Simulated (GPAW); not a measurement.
Two runs on Te2W (bilayer of trigonal-prismatic sheets, stacked parallel).

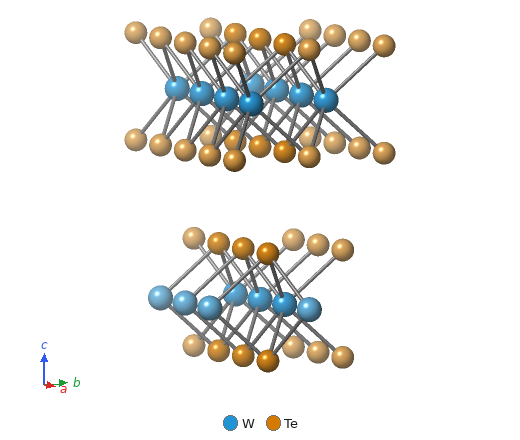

The structure (tungsten blue, tellurium orange). 3×1×1 cells are drawn. Some periodic images of atoms are drawn too.

The cell holds 6 atoms: 2 W and 4 Te. Cell: a = 3.466 Å, b = 3.466 Å, c = 21.500 Å, α = 90.0°, β = 90.0°, γ = 120.0°. It derives from Te2W. Vacuum lies along c.

```xyz
6
Lattice="3.4660 0.0000 0.0000 -1.7330 3.0016 0.0000 0.0000 0.0000 21.5000" Properties=species:S:1:pos:R:3
W     0.0000    2.0011    7.2909
Te    1.7330    1.0005    9.0903
Te    1.7330    1.0005    5.4951
W     3.4660    0.0000   14.2080
Te    0.0000    2.0011   16.0049
Te    0.0000    2.0011   12.4108
```

The structure was relaxed with LDA. The runs that relaxed it are not among those shown. Spin-orbit coupling is left out unless a run names it.

The first (GPAW, one-shot HSE06 on LDA, PAW, 9×9×1 mesh, static) moved the gap on the mesh from 1.17 eV to 1.64 eV.

Q: What gap does the second give (GPAW, G0W0 on LDA, PAW, 9×9×1 mesh, 168 bands, screening to 48 eV, full frequency, Hilbert transform)?

1.74 eV, that is +0.10 eV from the first. The hybrid holds a fixed share of exchange, while G0W0 computes the screening of this system.

These stock PAW sets were not made for GW; the filled d or f shell of Te and W lies in the frozen core, which bears on start and correction.

In the G0W0 run levels were corrected at 2 k points alone, so a gap called «on the mesh» is the least over those, and an edge elsewhere would be missed.

Measured cost of this study's runs, whether or not they are used above (GPAW, Te2W, 6 atoms, cutoff 450 eV), all on 8 MPI ranks of Arm Neoverse V1, shared host:

| run | level | k-mesh | bands | screening cutoff | frequencies | wall time |
| --- | --- | --- | --- | --- | --- | --- |
| SCF | LDA | 12×12×1 | – | – | – | 31 s |
| states at fixed density | LDA | 9×9×1 | 373 | – | – | 6.4 min |
| G0W0 | LDA | 9×9×1 | 168 | 48 eV | full frequency | 7.4 min |
| hybrid levels | HSE06 on LDA | 9×9×1 | – | – | – | 19 s |

Each time is that of one step. Some steps read the files of earlier runs, which need not all be listed here.

[Paths, hosts, dates, memory and timing lines, banners, echoed tables and standing remarks are left out of the program output.]

[Logs are printed without paths, hosts, clocks, repeated set-up lines and the standing remarks that a program may print on its own settings, such as how far it seeks lower states.]

[Runs of the session that timed out or met a known fault of the program may be left out.]

[Hosts, paths, dates, database ids (printed as entryN), source tags and the programs' standing remarks are cut or masked in the printed files.]
